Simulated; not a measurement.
# Dielectric response of NaI (001) films, part 3 of 5

Wanted: ε of rocksalt NaI (001) by finite fields on slabs, and the band edges against the vacuum where run.

Plane-wave DFT, PBE, built-in PAW (the session's first sound run).

So far, gap on the k-mesh (eV): step 2 (relaxation, 6 atoms, units 3) 3.77; step 3 (the relaxed film, single point, 6 atoms, units 3) 3.77; step 4 (atoms held, 6 atoms, units 3, field 0.05 V/Å) 3.75; step 5 (atoms held, 6 atoms, units 3, field -0.05 V/Å) 3.75; step 7 (relaxing in the field, 6 atoms, field 0.05 V/Å) 3.76.

### 8. Field on, atoms free, 6 atoms, field -0.05 V/Å

The opposite sign, again from the field-free geometry; the difference of the two cancels what relaxes without a field.

input.yaml

```yaml
crystal:
  lattice:
    - [4.57498087, 0.0, 0.0]
    - [0.0, 4.57498087, 0.0]
    - [0.0, 0.0, 24.47]
  atoms:
    - { symbol: Na, position: [0.5, 0.5, 0.3705422747] }
    - { symbol: I, position: [0.0, 0.0, 0.3635838753] }
    - { symbol: Na, position: [0.0, 0.0, 0.5000000111] }
    - { symbol: I, position: [0.5, 0.5, 0.4999999712] }
    - { symbol: Na, position: [0.5, 0.5, 0.6294577674] }
    - { symbol: I, position: [0.0, 0.0, 0.6364161004] }
kpoints:
  mp_grid: { grid: [6, 6, 1] }
hamiltonian:
  xc: pbe
scf:
  occupations: { method: fixed }
  convergence: { dr2_threshold: 1.0e-10 }
efield:
  axis: 3
  dipole_correction: true
  ramp_position: 0.97
  ramp_width: 0.06
  amplitude: -0.05
relax:
  f_tol: 0.0006
  max_steps: 70
output:
  write_potential: true
  write_density: true
  volumetric_format: npy
```

Launch:

```console
$ dft run input.yaml --threads 4 --pin off --max-ram 12288MiB --backend cpu --events-out ev --progress --plain --runs-dir out
```

Numbers of over 12 decimals in the logs are rounded to 6 here.

The program printed:

```text
[...]
Crystal: 6 atoms, lattice volume = 512.168 Å³
Basis set: ecut = 420 eV, 10041 PW (Γ), exchange–correlation on 64×64×360 points (8 copies of the dense FFT grid, shifted against one another)
Bands: 47, of which v1, the nominal top of the filled ones, is band 39 counted from 1 (38 counted from 0)
Symmetry: 8 space group operations
k-points: 10 of 36
[...]
F+E_penalty+E_count = -27005.42377146 eV   max|allowed force component| = 2.892e-4 eV/Å
  atoms:
    - { symbol: Na, position: [0.500000, 0.500000, 0.370095] }
    - { symbol: I, position: [0, 0.0, 0.363774] }
    - { symbol: Na, position: [0, 0.0, 0.499816] }
    - { symbol: I, position: [0.500000, 0.500000, 0.500048] }
    - { symbol: Na, position: [0.500000, 0.500000, 0.629301] }
    - { symbol: I, position: [0, 0.0, 0.636965] }
[key lines of the parts left out:]
SCF converged after 5 iterations
Free energy (F): -27005.423771 eV
Fermi energy:    -2.442529 eV
Dipole field:    D = -0.019310 V/Å  (p = -0.054655 e·Å, saw-weighted, corrected)
```

Elapsed: 23 s, on 4 threads of Arm Neoverse V2, shared host; peak memory 0.87 GiB.

The steps of the relaxation:

```
step  energy less that of the first step (eV)  largest force component (eV/Å)
   1                                   0.0000                          0.0195
   2                                  -0.0003                          0.0089
   3                                  -0.0003                          0.0014
   4                                  -0.0003                          0.0006
   5                                  -0.0003                          0.0008
   6                                  -0.0003                          0.0003
```

Relaxation step 5 was tried and not accepted.

Forces are held to the 8 operations that the run works with; a distortion that breaks them can't arise in this run.

The atoms that moved most (Å):

```
atom     dx     dy      dz  length
  I6  0.000  0.000   0.013   0.013
 Na1  0.000  0.000  -0.011   0.011
```

Final coordinates:

```xyz
6
Lattice="4.5750 0.0000 0.0000 0.0000 4.5750 0.0000 0.0000 0.0000 24.4700" Properties=species:S:1:pos:R:3
Na    2.2875    2.2875    9.0562
I     0.0000    0.0000    8.9016
Na    0.0000    0.0000   12.2305
I     2.2875    2.2875   12.2362
Na    2.2875    2.2875   15.3990
I     0.0000    0.0000   15.5865
```

The relaxation took 6 steps and lowered the energy by 3.4e-4 eV; the largest force on the free atoms ends at 2.9e-4 eV/Å.

The dipole is -0.0547 e·Å, and the gap on the mesh 3.764 eV.

### 9. Response with the atoms relaxed, 6 atoms, units 3

This step: plane-wave DFT, PBE, built-in PAW; response to a field along the normal, atoms relaxed.

The two relaxed runs give the static response.

Numbers from this step:

```
equivalent conductor thickness p/(ε₀AE) : 9.450 Å
distance between the outer atoms        : 6.685 Å
```

Local field over the applied field, running mean. From the potentials at -0.05 and 0.05 V/Å; running mean over 3.235 Å, taken twice. The local field over applied field by z:

```
z (Å)  local field over applied field
    4                           0.986
    5                           0.891
    6                           0.790
    7                           0.570
    8                           0.383
    9                           0.175
   10                          0.0984
   11                          0.0748
   12                          0.0393
   13                          0.0312
   14                          0.0790
   15                           0.159
   16                           0.318
   17                           0.457
   18                           0.676
   19                           0.863
   20                           0.962
```

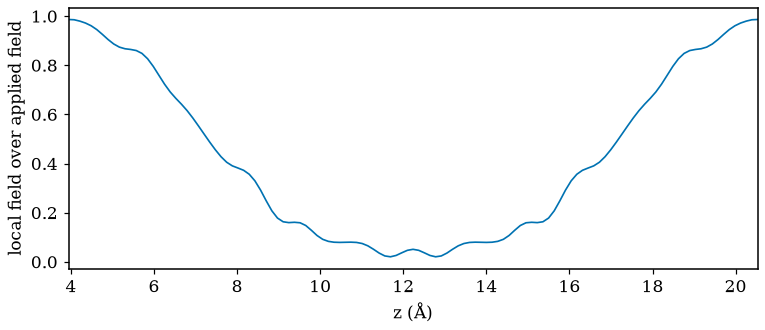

Local field over applied field, plotted against z.

The induced dipole is that of a conductor 9.45 Å thick.

### 10. Relaxation, 10 atoms, units 5

This step: plane-wave DFT, PBE, built-in PAW.

System of this step: NaI (001), 5 units. The cell holds 10 atoms: 5 Na and 5 I. Its edges and angles: a = 4.575 Å, b = 4.575 Å, c = 30.940 Å, α = 90.0°, β = 90.0°, γ = 90.0°. It derives from NaI (rocksalt NaI). Vacuum lies along c.

The next thickness, treated alike, so that differences show the interior and the faces cancel.

input.yaml

```yaml
crystal:
  lattice:
    - [4.57498087, 0.0, 0.0]
    - [0.0, 4.57498087, 0.0]
    - [0.0, 0.0, 30.94]
  atoms:
    - { symbol: Na, position: [0.5, 0.5, 0.290885585] }
    - { symbol: I, position: [0.0, 0.0, 0.290885585] }
    - { symbol: Na, position: [0.0, 0.0, 0.3954427925] }
    - { symbol: I, position: [0.5, 0.5, 0.3954427925] }
    - { symbol: Na, position: [0.5, 0.5, 0.5] }
    - { symbol: I, position: [0.0, 0.0, 0.5] }
    - { symbol: Na, position: [0.0, 0.0, 0.6045572075] }
    - { symbol: I, position: [0.5, 0.5, 0.6045572075] }
    - { symbol: Na, position: [0.5, 0.5, 0.709114415] }
    - { symbol: I, position: [0.0, 0.0, 0.709114415] }
kpoints:
  mp_grid: { grid: [6, 6, 1] }
hamiltonian:
  xc: pbe
scf:
  occupations: { method: fixed }
  convergence: { dr2_threshold: 1.0e-09 }
efield:
  axis: 3
  dipole_correction: true
  ramp_position: 0.97
  ramp_width: 0.06
relax:
  f_tol: 0.003
  max_steps: 100
output:
  write_potential: true
  write_density: true
  volumetric_format: npy
```

The program printed:

```text
[...]
Crystal: 10 atoms, lattice volume = 647.588 Å³
Basis set: ecut = 420 eV, 12703 PW (Γ), exchange–correlation on 64×64×432 points (8 copies of the dense FFT grid, shifted against one another)
Bands: 78, of which v1, the nominal top of the filled ones, is band 65 counted from 1 (64 counted from 0)
Symmetry: 8 space group operations
k-points: 10 of 36
[...]
- { symbol: I, position: [0, 0.0, 0.285540] }
    - { symbol: Na, position: [0, 0.0, 0.392084] }
    - { symbol: I, position: [0.5, 0.5, 0.394700] }
    - { symbol: Na, position: [0.5, 0.5, 0.500000] }
    - { symbol: I, position: [0, 0.0, 0.500000] }
    - { symbol: Na, position: [0, 0.0, 0.607916] }
    - { symbol: I, position: [0.5, 0.5, 0.605300] }
    - { symbol: Na, position: [0.5, 0.5, 0.707798] }
    - { symbol: I, position: [0, 0.0, 0.714460] }
[key lines of the parts left out:]
SCF converged after 6 iterations
Free energy (F): -45009.195763 eV
Fermi energy:    -1.284196 eV
Dipole field:    D = -0.000000 V/Å  (p = -0.000000 e·Å, saw-weighted, corrected)
Work function:   Φ+ = 6.0009 eV   Φ− = 6.0009 eV
```

It took 48 s on 4 threads; peak memory 1.3 GiB.

Step by step:

```
step  energy less that of the first step (eV)  largest force component (eV/Å)
   1                                   0.0000                          0.1704
   2                                  -0.0301                          0.0508
   3                                  -0.0347                          0.0141
   4                                  -0.0349                          0.0029
   5                                  -0.0349                          0.0008
```

Forces are held to the 8 operations that the run works with; a distortion that breaks them can't arise in this run.

The atoms that moved most (Å):

```
atom     dx     dy      dz  length
  I2  0.000  0.000  -0.165   0.165
 I10  0.000  0.000   0.165   0.165
 Na3  0.000  0.000  -0.104   0.104
 Na7  0.000  0.000   0.104   0.104
 Na9  0.000  0.000  -0.041   0.041
 Na1  0.000  0.000   0.041   0.041
  I8  0.000  0.000   0.023   0.023
  I4  0.000  0.000  -0.023   0.023
```

Final coordinates:

```cif
data_structure
_symmetry_space_group_name_H-M 'P 1'
_symmetry_Int_Tables_number 1
_cell_length_a 4.5750
_cell_length_b 4.5750
_cell_length_c 30.9400
_cell_angle_alpha 90.000
_cell_angle_beta 90.000
_cell_angle_gamma 90.000
_cell_volume 647.59
loop_
_atom_site_label
_atom_site_type_symbol
_atom_site_fract_x
_atom_site_fract_y
_atom_site_fract_z
_atom_site_occupancy
Na1 Na 0.50000 0.50000 0.29220 1
I2 I 0.00000 0.00000 0.28554 1
Na3 Na 0.00000 0.00000 0.39208 1
I4 I 0.50000 0.50000 0.39470 1
Na5 Na 0.50000 0.50000 0.50000 1
I6 I 0.00000 0.00000 0.50000 1
Na7 Na 0.00000 0.00000 0.60792 1
I8 I 0.50000 0.50000 0.60530 1
Na9 Na 0.50000 0.50000 0.70780 1
I10 I 0.00000 0.00000 0.71446 1
```

The relaxation took 5 steps and lowered the energy by 0.035 eV; the largest force on the free atoms ends at 7.9e-4 eV/Å.

The gap is 3.71 eV, with the valence edge 6.00 eV and the conduction edge 2.30 eV under the upper vacuum level.

### 11. Single point on the relaxed film, 10 atoms, units 5

The next thickness, treated alike, so that differences show the interior and the faces cancel.

input.yaml, the sections that differ from step 10:

```yaml
crystal:
  lattice:
    - [4.57498087, 0.0, 0.0]
    - [0.0, 4.57498087, 0.0]
    - [0.0, 0.0, 30.94]
  atoms:
    - { symbol: Na, position: [0.5, 0.5, 0.2922018483] }
    - { symbol: I, position: [0.0, 0.0, 0.2855396047] }
    - { symbol: Na, position: [0.0, 0.0, 0.3920844864] }
    - { symbol: I, position: [0.5, 0.5, 0.3947004498] }
    - { symbol: Na, position: [0.5, 0.5, 0.4999999946] }
    - { symbol: I, position: [0.0, 0.0, 0.5000000019] }
    - { symbol: Na, position: [0.0, 0.0, 0.6079155029] }
    - { symbol: I, position: [0.5, 0.5, 0.6052995737] }
    - { symbol: Na, position: [0.5, 0.5, 0.7077981441] }
    - { symbol: I, position: [0.0, 0.0, 0.7144603935] }
output:
  eigenvalues: true
  write_potential: true
  write_density: true
  volumetric_format: npy
  elf: true
# kpoints, hamiltonian, scf, efield: as in step 10
# relax: removed
```

The program printed:

```text
[...]
Crystal: 10 atoms, lattice volume = 647.588 Å³
Basis set: ecut = 420 eV, 12703 PW (Γ)
Bands: 78, of which v1, the nominal top of the filled ones, is band 65 counted from 1 (64 counted from 0)
Symmetry: 8 space group operations
k-points: 10 of 36
[...]
k-point 1: bands = [... 61 lower, -1.4324, -1.3857, -1.3478, -1.2951, 2.9722, 3.1611, 3.6225, 3.8734, ... 9 higher]
  k-point 2: bands = [... 61 lower, -1.4997, -1.4317, -1.3714, -1.3418, 3.8382, 3.8647, 3.9920, 4.1176, ... 9 higher]
  k-point 9: bands = [... 61 lower, -2.0812, -1.9703, -1.6621, -1.6480, 3.2745, 3.4633, 3.4984, 4.0701, ... 9 higher]
[key lines of the parts left out:]
SCF converged after 8 iterations
Free energy (F): -45009.195801 eV
Fermi energy:    -1.284259 eV
Dipole field:    D = 0.000007 V/Å  (p = 0.000024 e·Å, saw-weighted, corrected)
Work function:   Φ+ = 6.0008 eV   Φ− = 6.0011 eV
```

Elapsed: 17 s, on 4 threads; peak memory 1.4 GiB.

The gap is 3.71 eV, with the valence edge 6.00 eV and the conduction edge 2.30 eV under the upper vacuum level.

### 12. Atoms held, 10 atoms, units 5, field 0.05 V/Å

input.yaml, as its differences from that of step 11:

```diff
@@ -22,3 +22,3 @@
   occupations: { method: fixed }
-  convergence: { dr2_threshold: 1.0e-09 }
+  convergence: { dr2_threshold: 1.0e-10 }
 efield:
@@ -28,4 +28,4 @@
   ramp_width: 0.06
+  amplitude: 0.05
 output:
-  eigenvalues: true
   write_potential: true
@@ -33,2 +33 @@
   volumetric_format: npy
-  elf: true
```

The program printed:

```text
[...]
Crystal: 10 atoms, lattice volume = 647.588 Å³
Basis set: ecut = 420 eV, 12703 PW (Γ)
Bands: 78, of which v1, the nominal top of the filled ones, is band 65 counted from 1 (64 counted from 0)
Symmetry: 8 space group operations
k-points: 10 of 36
[...]
k-point 0: bands = [... 61 lower, -1.3921, -1.3675, -1.2566, -1.2566, 2.4014, 2.7685, 3.2900, 3.5605, ... 9 higher]
  k-point 1: bands = [... 61 lower, -1.4341, -1.3830, -1.3294, -1.2607, 2.9361, 3.1864, 3.6211, 3.8704, ... 9 higher]
  k-point 2: bands = [... 61 lower, -1.4761, -1.4625, -1.3899, -1.2728, 3.7521, 3.9048, 4.0169, 4.1276, ... 9 higher]
  k-point 9: bands = [... 61 lower, -2.0594, -1.9718, -1.7514, -1.5576, 3.2471, 3.4591, 3.5198, 4.0736, ... 9 higher]
[key lines of the parts left out:]
SCF converged after 11 iterations
Free energy (F): -45009.197510 eV
Fermi energy:    -1.256556 eV
Dipole field:    D = 0.019104 V/Å  (p = 0.068370 e·Å, saw-weighted, corrected)
```

Wall time 18 s (4 threads); peak memory 1.4 GiB.

The dipole is 0.0684 e·Å, and the gap on the mesh 3.658 eV.

### 13. Single point, 10 atoms, units 5, field -0.05 V/Å

input.yaml, as its differences from that of step 12:

```diff
@@ -28,3 +28,3 @@
   ramp_width: 0.06
-  amplitude: 0.05
+  amplitude: -0.05
 output:
```

The program printed:

```text
[...]
Crystal: 10 atoms, lattice volume = 647.588 Å³
Basis set: ecut = 420 eV, 12703 PW (Γ)
Bands: 78, of which v1, the nominal top of the filled ones, is band 65 counted from 1 (64 counted from 0)
Symmetry: 8 space group operations
k-points: 10 of 36
[...]
k-point 0: bands = [... 61 lower, -1.3921, -1.3675, -1.2566, -1.2566, 2.4014, 2.7685, 3.2900, 3.5605, ... 9 higher]
  k-point 1: bands = [... 61 lower, -1.4341, -1.3830, -1.3294, -1.2607, 2.9361, 3.1864, 3.6211, 3.8704, ... 9 higher]
  k-point 2: bands = [... 61 lower, -1.4761, -1.4625, -1.3899, -1.2728, 3.7521, 3.9048, 4.0169, 4.1276, ... 9 higher]
  k-point 9: bands = [... 61 lower, -2.0594, -1.9718, -1.7514, -1.5576, 3.2471, 3.4591, 3.5198, 4.0736, ... 9 higher]
[key lines of the parts left out:]
SCF converged after 12 iterations
Free energy (F): -45009.197510 eV
Fermi energy:    -1.256558 eV
Dipole field:    D = -0.019105 V/Å  (p = -0.068372 e·Å, saw-weighted, corrected)
```

It took 20 s on 4 threads; peak memory 1.4 GiB; 76 s of CPU time.

The dipole is -0.0684 e·Å, and the gap on the mesh 3.658 eV.

### 14. Response with the atoms held, 10 atoms, units 5

This step: plane-wave DFT, PBE, built-in PAW; response to a field along the normal, atoms held.

Local field over the applied field, running mean. From the potentials at -0.05 and 0.05 V/Å; running mean over 3.235 Å, taken twice. Local field over applied field against z:

```
z (Å)  local field over applied field
    4                           0.974
    6                           0.845
    8                           0.478
   10                           0.298
   12                           0.298
   14                           0.298
   16                           0.297
   18                           0.299
   20                           0.295
   22                           0.354
   24                           0.680
   26                           0.957
```

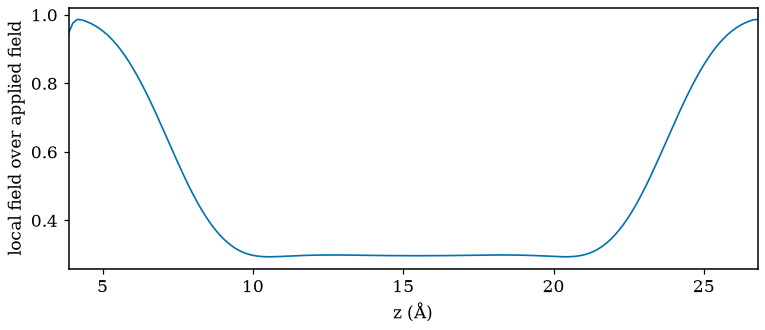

Local field over applied field against z.

The induced dipole is that of a conductor 11.82 Å thick.

### 15. Field on, atoms free, 10 atoms, units 5, field 0.05 V/Å

This step: plane-wave DFT, PBE, built-in PAW.

The same pair of relaxations in the field for this thickness.

input.yaml, as its differences from that of step 13:

```diff
@@ -28,3 +28,6 @@
   ramp_width: 0.06
-  amplitude: -0.05
+  amplitude: 0.05
+relax:
+  f_tol: 0.0006
+  max_steps: 70
 output:
```

The program printed:

```text
[...]
Crystal: 10 atoms, lattice volume = 647.588 Å³
Basis set: ecut = 420 eV, 12703 PW (Γ), exchange–correlation on 64×64×432 points (8 copies of the dense FFT grid, shifted against one another)
Bands: 78, of which v1, the nominal top of the filled ones, is band 65 counted from 1 (64 counted from 0)
Symmetry: 8 space group operations
k-points: 10 of 36
[...]
- { symbol: Na, position: [0.5, 0.5, 0.292400] }
    - { symbol: I, position: [0, 0.0, 0.285249] }
    - { symbol: Na, position: [0, 0.0, 0.392227] }
    - { symbol: I, position: [0.5, 0.5, 0.394618] }
    - { symbol: Na, position: [0.5, 0.5, 0.500198] }
    - { symbol: I, position: [0, 0.0, 0.499807] }
    - { symbol: Na, position: [0, 0.0, 0.608064] }
    - { symbol: I, position: [0.5, 0.5, 0.605206] }
    - { symbol: Na, position: [0.5, 0.5, 0.708021] }
    - { symbol: I, position: [0, 0.0, 0.714211] }
[key lines of the parts left out:]
SCF converged after 5 iterations
Free energy (F): -45009.197954 eV
Fermi energy:    -1.280802 eV
Dipole field:    D = 0.024495 V/Å  (p = 0.087664 e·Å, saw-weighted, corrected)
```

Run time: 40 s. Hardware: 4 threads; peak memory 1.3 GiB.

Step by step:

```
step  energy less that of the first step (eV)  largest force component (eV/Å)
   1                                   0.0000                          0.0185
   2                                  -0.0004                          0.0081
   3                                  -0.0005                          0.0009
   4                                  -0.0005                          0.0004
```

Forces are held to the 8 operations that the run works with; a distortion that breaks them can't arise in this run.

The relaxed structure:

```cif
data_structure
_symmetry_space_group_name_H-M 'P 1'
_symmetry_Int_Tables_number 1
_cell_length_a 4.5750
_cell_length_b 4.5750
_cell_length_c 30.9400
_cell_angle_alpha 90.000
_cell_angle_beta 90.000
_cell_angle_gamma 90.000
_cell_volume 647.59
loop_
_atom_site_label
_atom_site_type_symbol
_atom_site_fract_x
_atom_site_fract_y
_atom_site_fract_z
_atom_site_occupancy
Na1 Na 0.50000 0.50000 0.29240 1
I2 I 0.00000 0.00000 0.28525 1
Na3 Na 0.00000 0.00000 0.39223 1
I4 I 0.50000 0.50000 0.39462 1
Na5 Na 0.50000 0.50000 0.50020 1
I6 I 0.00000 0.00000 0.49981 1
Na7 Na 0.00000 0.00000 0.60806 1
I8 I 0.50000 0.50000 0.60521 1
Na9 Na 0.50000 0.50000 0.70802 1
I10 I 0.00000 0.00000 0.71421 1
```

The relaxation took 4 steps and lowered the energy by 4.8e-4 eV; the largest force on the free atoms ends at 4.0e-4 eV/Å.

The dipole is 0.0877 e·Å, and the gap on the mesh 3.699 eV.

### 16. Field on, atoms free, 10 atoms, units 5, field -0.05 V/Å

The opposite sign, again from the field-free geometry; the difference of the two cancels what relaxes without a field.

input.yaml, as its differences from that of step 15:

```diff
@@ -28,3 +28,3 @@
   ramp_width: 0.06
-  amplitude: 0.05
+  amplitude: -0.05
 relax:
```

The program printed:

```text
[...]
Crystal: 10 atoms, lattice volume = 647.588 Å³
Basis set: ecut = 420 eV, 12703 PW (Γ), exchange–correlation on 64×64×432 points (8 copies of the dense FFT grid, shifted against one another)
Bands: 78, of which v1, the nominal top of the filled ones, is band 65 counted from 1 (64 counted from 0)
Symmetry: 8 space group operations
k-points: 10 of 36
[...]
- { symbol: Na, position: [0.5, 0.5, 0.291979] }
    - { symbol: I, position: [0, 0.0, 0.285789] }
    - { symbol: Na, position: [0, 0.0, 0.391936] }
    - { symbol: I, position: [0.5, 0.5, 0.394794] }
    - { symbol: Na, position: [0.5, 0.5, 0.499802] }
    - { symbol: I, position: [0, 0.0, 0.500193] }
    - { symbol: Na, position: [0, 0.0, 0.607773] }
    - { symbol: I, position: [0.5, 0.5, 0.605382] }
    - { symbol: Na, position: [0.5, 0.5, 0.707600] }
    - { symbol: I, position: [0, 0.0, 0.714751] }
[key lines of the parts left out:]
SCF converged after 5 iterations
Free energy (F): -45009.197954 eV
Fermi energy:    -1.280802 eV
Dipole field:    D = -0.024495 V/Å  (p = -0.087664 e·Å, saw-weighted, corrected)
```

The job ended after 39 s (4 threads; peak memory 1.3 GiB).

Step by step:

```
step  energy less that of the first step (eV)  largest force component (eV/Å)
   1                                   0.0000                          0.0185
   2                                  -0.0004                          0.0081
   3                                  -0.0005                          0.0009
   4                                  -0.0005                          0.0004
```

Forces are held to the 8 operations that the run works with; a distortion that breaks them can't arise in this run.

The relaxation took 4 steps and lowered the energy by 4.8e-4 eV; the largest force on the free atoms ends at 4.0e-4 eV/Å.

The dipole is -0.0877 e·Å, and the gap on the mesh 3.699 eV.

[end of part 3 of 5]

[Logs are printed without paths, hosts, clocks, repeated set-up lines and the standing remarks that a program may print on its own settings, such as how far it seeks lower states.]

[Hosts, paths, dates, database ids (printed as entryN), source tags and the programs' standing remarks are cut or masked in the printed files.]

[Maps of the electrostatic potential energy from the program leave out the sawtooth potential of an applied field or a dipole correction, so their vacuum need not be flat; planar profiles and work functions include it.]
